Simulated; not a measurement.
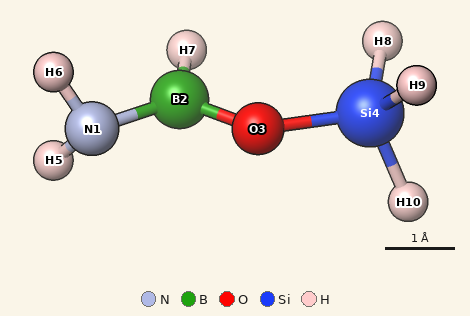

Figure 1. The structure as given in the input (ball-and-stick view, seen at an oblique angle; atoms are numbered from 1 in the order of the input).

# Molecular dynamics of BSiNH$_{6}$O (part 1 of 4)

The run: molecular dynamics of BSiNH$_{6}$O. Method and program: UKS BLYP/def2-SVP.

It belongs to a series of runs on one base structure; here: dynamics from the highest image of the converged band. Figures and captions count atoms from 1; the log counts them from 0 in places.

**The program's output**
```
Engine: dft, x86_64-unknown-linux-gnu
Functional definition: BLYP
  parameter beta = 0.0042
  parameter a = 0.04918
  parameter b = 0.132
  parameter c = 0.2533
  parameter d = 0.349
  exchange = b88_x(beta = beta)
  correlation = lyp_c(a = a, b = b, c = c, d = d)
1013 factors; their error is unknown
mean field evaluation 1: about -12172.1692 eV, gradient 5.4e1 eV
mean field evaluation 2: about -12096.2661 eV, gradient 1.3e2 eV
mean field evaluation 4: about -12183.5770 eV, gradient 5.7e0 eV
mean field evaluation 8: about -12183.7316 eV, gradient 1.4e-1 eV
mean field evaluation 16: about -12183.6749 eV, gradient 4.0e-5 eV
mean field -12183.67486240 eV, -447.7417928019 hartree, gradient 4.0e-5 eV, S^2 0.000000; 0 other end points of the search recorded, 0 dependent functions left out
the calculation of the forces begins
reference -12183.67522717 eV, -447.7418062069 hartree; 20, 20 occupied and 70, 70 virtual orbitals, 1013 factors
md step     0: t =     0.00 fs  T =   300.0 K  F+E_penalty+E_count = -12183.67486240 eV  E_kin = 0.310224 eV  conserved = -12183.36463841 eV  (28 SCF iters)
these checks for a lower state are left out or cut short: starts, cluster_reference, orbital_swaps, neighbouring_geometries, increment
1013 factors; their error is unknown
mean field -12183.66912154 eV, -447.7415818292 hartree, gradient 1.8e-5 eV, S^2 0.000000; 0 other end points of the search recorded, 0 dependent functions left out
the calculation of the forces begins
reference -12183.66948693 eV, -447.7415952568 hartree; 20, 20 occupied and 70, 70 virtual orbitals, 1013 factors
md step     1: t =     0.50 fs  T =   294.5 K  F+E_penalty+E_count = -12183.66912154 eV  E_kin = 0.304542 eV  conserved = -12183.36457969 eV  (30 SCF iters)
[... from here on the SCF iterations and repeated set-up lines of each step are left out, up to the last step ...]
md step     2: t =     1.00 fs  T =   279.0 K  F+E_penalty+E_count = -12183.65294131 eV  E_kin = 0.288534 eV  conserved = -12183.36440780 eV  (30 SCF iters)
md step     3: t =     1.50 fs  T =   256.1 K  F+E_penalty+E_count = -12183.62903478 eV  E_kin = 0.264863 eV  conserved = -12183.36417176 eV  (30 SCF iters)
md step     4: t =     2.00 fs  T =   229.4 K  F+E_penalty+E_count = -12183.60112574 eV  E_kin = 0.237191 eV  conserved = -12183.36393441 eV  (31 SCF iters)
md step     5: t =     2.50 fs  T =   202.3 K  F+E_penalty+E_count = -12183.57295276 eV  E_kin = 0.209199 eV  conserved = -12183.36375414 eV  (31 SCF iters)
md step     6: t =     3.00 fs  T =   177.6 K  F+E_penalty+E_count = -12183.54736487 eV  E_kin = 0.183702 eV  conserved = -12183.36366336 eV  (31 SCF iters)
md step     7: t =     3.50 fs  T =   156.8 K  F+E_penalty+E_count = -12183.52581434 eV  E_kin = 0.162154 eV  conserved = -12183.36366077 eV  (31 SCF iters)
md step     8: t =     4.00 fs  T =   139.9 K  F+E_penalty+E_count = -12183.50837235 eV  E_kin = 0.144656 eV  conserved = -12183.36371684 eV  (31 SCF iters)
md step     9: t =     4.50 fs  T =   126.1 K  F+E_penalty+E_count = -12183.49418841 eV  E_kin = 0.130400 eV  conserved = -12183.36378805 eV  (31 SCF iters)
md step    10: t =     5.00 fs  T =   114.4 K  F+E_penalty+E_count = -12183.48216968 eV  E_kin = 0.118336 eV  conserved = -12183.36383404 eV  (31 SCF iters)
md step    11: t =     5.50 fs  T =   104.2 K  F+E_penalty+E_count = -12183.47161139 eV  E_kin = 0.107779 eV  conserved = -12183.36383198 eV  (31 SCF iters)
md step    12: t =     6.00 fs  T =    95.5 K  F+E_penalty+E_count = -12183.46254833 eV  E_kin = 0.098763 eV  conserved = -12183.36378546 eV  (31 SCF iters)
md step    13: t =     6.50 fs  T =    88.9 K  F+E_penalty+E_count = -12183.45569102 eV  E_kin = 0.091967 eV  conserved = -12183.36372407 eV  (30 SCF iters)
md step    14: t =     7.00 fs  T =    85.4 K  F+E_penalty+E_count = -12183.45196539 eV  E_kin = 0.088276 eV  conserved = -12183.36368956 eV  (31 SCF iters)
md step    15: t =     7.50 fs  T =    85.3 K  F+E_penalty+E_count = -12183.45187473 eV  E_kin = 0.088162 eV  conserved = -12183.36371252 eV  (31 SCF iters)
md step    16: t =     8.00 fs  T =    88.2 K  F+E_penalty+E_count = -12183.45503921 eV  E_kin = 0.091247 eV  conserved = -12183.36379223 eV  (30 SCF iters)
md step    17: t =     8.50 fs  T =    93.1 K  F+E_penalty+E_count = -12183.46021004 eV  E_kin = 0.096315 eV  conserved = -12183.36389489 eV  (31 SCF iters)
md step    18: t =     9.00 fs  T =    98.5 K  F+E_penalty+E_count = -12183.46578676 eV  E_kin = 0.101816 eV  conserved = -12183.36397112 eV  (30 SCF iters)
md step    19: t =     9.50 fs  T =   103.1 K  F+E_penalty+E_count = -12183.47057005 eV  E_kin = 0.106587 eV  conserved = -12183.36398322 eV  (31 SCF iters)
md step    20: t =    10.00 fs  T =   106.8 K  F+E_penalty+E_count = -12183.47434992 eV  E_kin = 0.110428 eV  conserved = -12183.36392232 eV  (31 SCF iters)
md step    21: t =    10.50 fs  T =   110.5 K  F+E_penalty+E_count = -12183.47804471 eV  E_kin = 0.114232 eV  conserved = -12183.36381309 eV  (31 SCF iters)
md step    22: t =    11.00 fs  T =   115.7 K  F+E_penalty+E_count = -12183.48332545 eV  E_kin = 0.119623 eV  conserved = -12183.36370283 eV  (31 SCF iters)
md step    23: t =    11.50 fs  T =   124.0 K  F+E_penalty+E_count = -12183.49188463 eV  E_kin = 0.128242 eV  conserved = -12183.36364312 eV  (31 SCF iters)
md step    24: t =    12.00 fs  T =   136.3 K  F+E_penalty+E_count = -12183.50463756 eV  E_kin = 0.140968 eV  conserved = -12183.36366927 eV  (31 SCF iters)
md step    25: t =    12.50 fs  T =   152.2 K  F+E_penalty+E_count = -12183.52117267 eV  E_kin = 0.157386 eV  conserved = -12183.36378622 eV  (30 SCF iters)
md step    26: t =    13.00 fs  T =   169.9 K  F+E_penalty+E_count = -12183.53967085 eV  E_kin = 0.175704 eV  conserved = -12183.36396652 eV  (30 SCF iters)
md step    27: t =    13.50 fs  T =   186.8 K  F+E_penalty+E_count = -12183.55732858 eV  E_kin = 0.193168 eV  conserved = -12183.36416086 eV  (30 SCF iters)
md step    28: t =    14.00 fs  T =   200.0 K  F+E_penalty+E_count = -12183.57112537 eV  E_kin = 0.206810 eV  conserved = -12183.36431578 eV  (30 SCF iters)
md step    29: t =    14.50 fs  T =   207.2 K  F+E_penalty+E_count = -12183.57866679 eV  E_kin = 0.214278 eV  conserved = -12183.36438862 eV  (30 SCF iters)
md step    30: t =    15.00 fs  T =   207.4 K  F+E_penalty+E_count = -12183.57885175 eV  E_kin = 0.214492 eV  conserved = -12183.36435970 eV  (30 SCF iters)
md step    31: t =    15.50 fs  T =   201.1 K  F+E_penalty+E_count = -12183.57218327 eV  E_kin = 0.207947 eV  conserved = -12183.36423639 eV  (30 SCF iters)
md step    32: t =    16.00 fs  T =   190.1 K  F+E_penalty+E_count = -12183.56064529 eV  E_kin = 0.196592 eV  conserved = -12183.36405349 eV  (30 SCF iters)
md step    33: t =    16.50 fs  T =   177.3 K  F+E_penalty+E_count = -12183.54715739 eV  E_kin = 0.183294 eV  conserved = -12183.36386303 eV  (30 SCF iters)
md step    34: t =    17.00 fs  T =   165.4 K  F+E_penalty+E_count = -12183.53475356 eV  E_kin = 0.171036 eV  conserved = -12183.36371714 eV  (30 SCF iters)
md step    35: t =    17.50 fs  T =   156.8 K  F+E_penalty+E_count = -12183.52575561 eV  E_kin = 0.162105 eV  conserved = -12183.36365056 eV  (30 SCF iters)
md step    36: t =    18.00 fs  T =   152.4 K  F+E_penalty+E_count = -12183.52124095 eV  E_kin = 0.157575 eV  conserved = -12183.36366594 eV  (30 SCF iters)
md step    37: t =    18.50 fs  T =   152.1 K  F+E_penalty+E_count = -12183.52099937 eV  E_kin = 0.157262 eV  conserved = -12183.36373747 eV  (30 SCF iters)
md step    38: t =    19.00 fs  T =   154.8 K  F+E_penalty+E_count = -12183.52393079 eV  E_kin = 0.160104 eV  conserved = -12183.36382651 eV  (29 SCF iters)
md step    39: t =    19.50 fs  T =   159.3 K  F+E_penalty+E_count = -12183.52864778 eV  E_kin = 0.164748 eV  conserved = -12183.36389961 eV  (30 SCF iters)
md step    40: t =    20.00 fs  T =   164.5 K  F+E_penalty+E_count = -12183.53400114 eV  E_kin = 0.170060 eV  conserved = -12183.36394083 eV  (30 SCF iters)
md step    41: t =    20.50 fs  T =   169.6 K  F+E_penalty+E_count = -12183.53933260 eV  E_kin = 0.175378 eV  conserved = -12183.36395497 eV  (30 SCF iters)
md step    42: t =    21.00 fs  T =   174.5 K  F+E_penalty+E_count = -12183.54440261 eV  E_kin = 0.180441 eV  conserved = -12183.36396200 eV  (30 SCF iters)
md step    43: t =    21.50 fs  T =   179.0 K  F+E_penalty+E_count = -12183.54908194 eV  E_kin = 0.185098 eV  conserved = -12183.36398433 eV  (30 SCF iters)
md step    44: t =    22.00 fs  T =   182.7 K  F+E_penalty+E_count = -12183.55300488 eV  E_kin = 0.188972 eV  conserved = -12183.36403269 eV  (30 SCF iters)
md step    45: t =    22.50 fs  T =   185.0 K  F+E_penalty+E_count = -12183.55540311 eV  E_kin = 0.191305 eV  conserved = -12183.36409767 eV  (30 SCF iters)
md step    46: t =    23.00 fs  T =   184.8 K  F+E_penalty+E_count = -12183.55524640 eV  E_kin = 0.191091 eV  conserved = -12183.36415497 eV  (30 SCF iters)
md step    47: t =    23.50 fs  T =   181.3 K  F+E_penalty+E_count = -12183.55163228 eV  E_kin = 0.187457 eV  conserved = -12183.36417563 eV  (30 SCF iters)
md step    48: t =    24.00 fs  T =   174.2 K  F+E_penalty+E_count = -12183.54424179 eV  E_kin = 0.180103 eV  conserved = -12183.36413895 eV  (30 SCF iters)
md step    49: t =    24.50 fs  T =   164.0 K  F+E_penalty+E_count = -12183.53365759 eV  E_kin = 0.169615 eV  conserved = -12183.36404241 eV  (30 SCF iters)
md step    50: t =    25.00 fs  T =   152.3 K  F+E_penalty+E_count = -12183.52141356 eV  E_kin = 0.157513 eV  conserved = -12183.36390104 eV  (31 SCF iters)
md step    51: t =    25.50 fs  T =   141.2 K  F+E_penalty+E_count = -12183.50975228 eV  E_kin = 0.146005 eV  conserved = -12183.36374702 eV  (31 SCF iters)
md step    52: t =    26.00 fs  T =   133.0 K  F+E_penalty+E_count = -12183.50111164 eV  E_kin = 0.137488 eV  conserved = -12183.36362322 eV  (31 SCF iters)
md step    53: t =    26.50 fs  T =   129.5 K  F+E_penalty+E_count = -12183.49743731 eV  E_kin = 0.133865 eV  conserved = -12183.36357257 eV  (31 SCF iters)
md step    54: t =    27.00 fs  T =   131.4 K  F+E_penalty+E_count = -12183.49951337 eV  E_kin = 0.135894 eV  conserved = -12183.36361902 eV  (31 SCF iters)
md step    55: t =    27.50 fs  T =   138.1 K  F+E_penalty+E_count = -12183.50660009 eV  E_kin = 0.142848 eV  conserved = -12183.36375187 eV  (31 SCF iters)
md step    56: t =    28.00 fs  T =   147.7 K  F+E_penalty+E_count = -12183.51661330 eV  E_kin = 0.152688 eV  conserved = -12183.36392498 eV  (31 SCF iters)
md step    57: t =    28.50 fs  T =   157.4 K  F+E_penalty+E_count = -12183.52684718 eV  E_kin = 0.162772 eV  conserved = -12183.36407526 eV  (31 SCF iters)
md step    58: t =    29.00 fs  T =   165.2 K  F+E_penalty+E_count = -12183.53495621 eV  E_kin = 0.170805 eV  conserved = -12183.36415073 eV  (29 SCF iters)
md step    59: t =    29.50 fs  T =   169.9 K  F+E_penalty+E_count = -12183.53977029 eV  E_kin = 0.175639 eV  conserved = -12183.36413093 eV  (30 SCF iters)
md step    60: t =    30.00 fs  T =   171.7 K  F+E_penalty+E_count = -12183.54161196 eV  E_kin = 0.177577 eV  conserved = -12183.36403456 eV  (30 SCF iters)
md step    61: t =    30.50 fs  T =   172.2 K  F+E_penalty+E_count = -12183.54201329 eV  E_kin = 0.178106 eV  conserved = -12183.36390716 eV  (30 SCF iters)
md step    62: t =    31.00 fs  T =   173.3 K  F+E_penalty+E_count = -12183.54300278 eV  E_kin = 0.179201 eV  conserved = -12183.36380174 eV  (30 SCF iters)
md step    63: t =    31.50 fs  T =   176.5 K  F+E_penalty+E_count = -12183.54628640 eV  E_kin = 0.182532 eV  conserved = -12183.36375433 eV  (30 SCF iters)
md step    64: t =    32.00 fs  T =   182.7 K  F+E_penalty+E_count = -12183.55267260 eV  E_kin = 0.188901 eV  conserved = -12183.36377169 eV  (30 SCF iters)
md step    65: t =    32.50 fs  T =   191.6 K  F+E_penalty+E_count = -12183.56193147 eV  E_kin = 0.198094 eV  conserved = -12183.36383729 eV  (30 SCF iters)
md step    66: t =    33.00 fs  T =   202.2 K  F+E_penalty+E_count = -12183.57304020 eV  E_kin = 0.209117 eV  conserved = -12183.36392291 eV  (30 SCF iters)
md step    67: t =    33.50 fs  T =   213.4 K  F+E_penalty+E_count = -12183.58462361 eV  E_kin = 0.220621 eV  conserved = -12183.36400214 eV  (30 SCF iters)
md step    68: t =    34.00 fs  T =   223.7 K  F+E_penalty+E_count = -12183.59538198 eV  E_kin = 0.231325 eV  conserved = -12183.36405688 eV  (30 SCF iters)
md step    69: t =    34.50 fs  T =   232.4 K  F+E_penalty+E_count = -12183.60439720 eV  E_kin = 0.240319 eV  conserved = -12183.36407772 eV  (30 SCF iters)
md step    70: t =    35.00 fs  T =   239.1 K  F+E_penalty+E_count = -12183.61129566 eV  E_kin = 0.247232 eV  conserved = -12183.36406371 eV  (30 SCF iters)
md step    71: t =    35.50 fs  T =   243.9 K  F+E_penalty+E_count = -12183.61626412 eV  E_kin = 0.252241 eV  conserved = -12183.36402360 eV  (30 SCF iters)
md step    72: t =    36.00 fs  T =   247.5 K  F+E_penalty+E_count = -12183.61990083 eV  E_kin = 0.255924 eV  conserved = -12183.36397675 eV  (30 SCF iters)
md step    73: t =    36.50 fs  T =   250.4 K  F+E_penalty+E_count = -12183.62290748 eV  E_kin = 0.258961 eV  conserved = -12183.36394666 eV  (30 SCF iters)
md step    74: t =    37.00 fs  T =   253.1 K  F+E_penalty+E_count = -12183.62572424 eV  E_kin = 0.261775 eV  conserved = -12183.36394885 eV  (30 SCF iters)
md step    75: t =    37.50 fs  T =   255.6 K  F+E_penalty+E_count = -12183.62829236 eV  E_kin = 0.264312 eV  conserved = -12183.36397996 eV  (30 SCF iters)
md step    76: t =    38.00 fs  T =   257.3 K  F+E_penalty+E_count = -12183.63010452 eV  E_kin = 0.266085 eV  conserved = -12183.36401907 eV  (30 SCF iters)
md step    77: t =    38.50 fs  T =   257.7 K  F+E_penalty+E_count = -12183.63054309 eV  E_kin = 0.266508 eV  conserved = -12183.36403550 eV  (30 SCF iters)
md step    78: t =    39.00 fs  T =   256.6 K  F+E_penalty+E_count = -12183.62935135 eV  E_kin = 0.265346 eV  conserved = -12183.36400492 eV  (29 SCF iters)
md step    79: t =    39.50 fs  T =   254.4 K  F+E_penalty+E_count = -12183.62700001 eV  E_kin = 0.263077 eV  conserved = -12183.36392273 eV  (30 SCF iters)
md step    80: t =    40.00 fs  T =   252.4 K  F+E_penalty+E_count = -12183.62476480 eV  E_kin = 0.260960 eV  conserved = -12183.36380523 eV  (30 SCF iters)
md step    81: t =    40.50 fs  T =   252.2 K  F+E_penalty+E_count = -12183.62447302 eV  E_kin = 0.260788 eV  conserved = -12183.36368528 eV  (29 SCF iters)
md step    82: t =    41.00 fs  T =   255.7 K  F+E_penalty+E_count = -12183.62800409 eV  E_kin = 0.264406 eV  conserved = -12183.36359836 eV  (29 SCF iters)
md step    83: t =    41.50 fs  T =   264.2 K  F+E_penalty+E_count = -12183.63674442 eV  E_kin = 0.273175 eV  conserved = -12183.36356910 eV  (29 SCF iters)
md step    84: t =    42.00 fs  T =   278.1 K  F+E_penalty+E_count = -12183.65121076 eV  E_kin = 0.287608 eV  conserved = -12183.36360242 eV  (30 SCF iters)
md step    85: t =    42.50 fs  T =   297.2 K  F+E_penalty+E_count = -12183.67097956 eV  E_kin = 0.307297 eV  conserved = -12183.36368275 eV  (30 SCF iters)
md step    86: t =    43.00 fs  T =   320.2 K  F+E_penalty+E_count = -12183.69492523 eV  E_kin = 0.331143 eV  conserved = -12183.36378266 eV  (30 SCF iters)
md step    87: t =    43.50 fs  T =   346.0 K  F+E_penalty+E_count = -12183.72164766 eV  E_kin = 0.357775 eV  conserved = -12183.36387220 eV  (29 SCF iters)
md step    88: t =    44.00 fs  T =   373.3 K  F+E_penalty+E_count = -12183.74993637 eV  E_kin = 0.386009 eV  conserved = -12183.36392736 eV  (29 SCF iters)
md step    89: t =    44.50 fs  T =   401.5 K  F+E_penalty+E_count = -12183.77913447 eV  E_kin = 0.415197 eV  conserved = -12183.36393712 eV  (30 SCF iters)
md step    90: t =    45.00 fs  T =   430.7 K  F+E_penalty+E_count = -12183.80929315 eV  E_kin = 0.445385 eV  conserved = -12183.36390802 eV  (29 SCF iters)
md step    91: t =    45.50 fs  T =   461.4 K  F+E_penalty+E_count = -12183.84104137 eV  E_kin = 0.477175 eV  conserved = -12183.36386635 eV  (29 SCF iters)
md step    92: t =    46.00 fs  T =   494.5 K  F+E_penalty+E_count = -12183.87515942 eV  E_kin = 0.511310 eV  conserved = -12183.36384965 eV  (29 SCF iters)
md step    93: t =    46.50 fs  T =   530.0 K  F+E_penalty+E_count = -12183.91199199 eV  E_kin = 0.548104 eV  conserved = -12183.36388791 eV  (30 SCF iters)
md step    94: t =    47.00 fs  T =   567.7 K  F+E_penalty+E_count = -12183.95098560 eV  E_kin = 0.587000 eV  conserved = -12183.36398594 eV  (30 SCF iters)
md step    95: t =    47.50 fs  T =   605.9 K  F+E_penalty+E_count = -12183.99063862 eV  E_kin = 0.626527 eV  conserved = -12183.36411123 eV  (30 SCF iters)
md step    96: t =    48.00 fs  T =   642.9 K  F+E_penalty+E_count = -12184.02898482 eV  E_kin = 0.664773 eV  conserved = -12183.36421191 eV  (30 SCF iters)
md step    97: t =    48.50 fs  T =   677.1 K  F+E_penalty+E_count = -12184.06439601 eV  E_kin = 0.700155 eV  conserved = -12183.36424071 eV  (30 SCF iters)
md step    98: t =    49.00 fs  T =   708.0 K  F+E_penalty+E_count = -12184.09631644 eV  E_kin = 0.732136 eV  conserved = -12183.36418003 eV  (29 SCF iters)
md step    99: t =    49.50 fs  T =   736.4 K  F+E_penalty+E_count = -12184.12555492 eV  E_kin = 0.761503 eV  conserved = -12183.36405217 eV  (31 SCF iters)
md step   100: t =    50.00 fs  T =   764.0 K  F+E_penalty+E_count = -12184.15397526 eV  E_kin = 0.790063 eV  conserved = -12183.36391201 eV  (30 SCF iters)
md step   101: t =    50.50 fs  T =   792.8 K  F+E_penalty+E_count = -12184.18369443 eV  E_kin = 0.819869 eV  conserved = -12183.36382511 eV  (30 SCF iters)
md step   102: t =    51.00 fs  T =   824.2 K  F+E_penalty+E_count = -12184.21611648 eV  E_kin = 0.852276 eV  conserved = -12183.36384028 eV  (30 SCF iters)
md step   103: t =    51.50 fs  T =   858.0 K  F+E_penalty+E_count = -12184.25121214 eV  E_kin = 0.887244 eV  conserved = -12183.36396859 eV  (30 SCF iters)
md step   104: t =    52.00 fs  T =   892.7 K  F+E_penalty+E_count = -12184.28735024 eV  E_kin = 0.923171 eV  conserved = -12183.36417959 eV  (30 SCF iters)
md step   105: t =    52.50 fs  T =   925.8 K  F+E_penalty+E_count = -12184.32173506 eV  E_kin = 0.957320 eV  conserved = -12183.36441550 eV  (30 SCF iters)
md step   106: t =    53.00 fs  T =   954.1 K  F+E_penalty+E_count = -12184.35124666 eV  E_kin = 0.986632 eV  conserved = -12183.36461430 eV  (30 SCF iters)
md step   107: t =    53.50 fs  T =   975.4 K  F+E_penalty+E_count = -12184.37335048 eV  E_kin = 1.008622 eV  conserved = -12183.36472799 eV  (29 SCF iters)
md step   108: t =    54.00 fs  T =   988.4 K  F+E_penalty+E_count = -12184.38678394 eV  E_kin = 1.022047 eV  conserved = -12183.36473656 eV  (29 SCF iters)
md step   109: t =    54.50 fs  T =   993.3 K  F+E_penalty+E_count = -12184.39182824 eV  E_kin = 1.027177 eV  conserved = -12183.36465140 eV  (29 SCF iters)
md step   110: t =    55.00 fs  T =   991.8 K  F+E_penalty+E_count = -12184.39010637 eV  E_kin = 1.025594 eV  conserved = -12183.36451265 eV  (29 SCF iters)
md step   111: t =    55.50 fs  T =   986.0 K  F+E_penalty+E_count = -12184.38396652 eV  E_kin = 1.019594 eV  conserved = -12183.36437287 eV  (29 SCF iters)
md step   112: t =    56.00 fs  T =   978.1 K  F+E_penalty+E_count = -12184.37566878 eV  E_kin = 1.011389 eV  conserved = -12183.36427965 eV  (29 SCF iters)
md step   113: t =    56.50 fs  T =   969.4 K  F+E_penalty+E_count = -12184.36666795 eV  E_kin = 1.002413 eV  conserved = -12183.36425474 eV  (29 SCF iters)
```

Run time: the BLYP/def2-SVP dynamics run behind this (10 atoms in its input) took 6.9 min on 2 threads of Intel Xeon Platinum 8375C (Ice Lake), with a peak memory of 0.17 GiB. The command was `dft run input.yaml --threads 2 --pin off --max-ram 3072MiB --backend cpu --events-out ev --progress --plain --runs-dir out`. The host was shared, so the time is rough. The program was a development build.
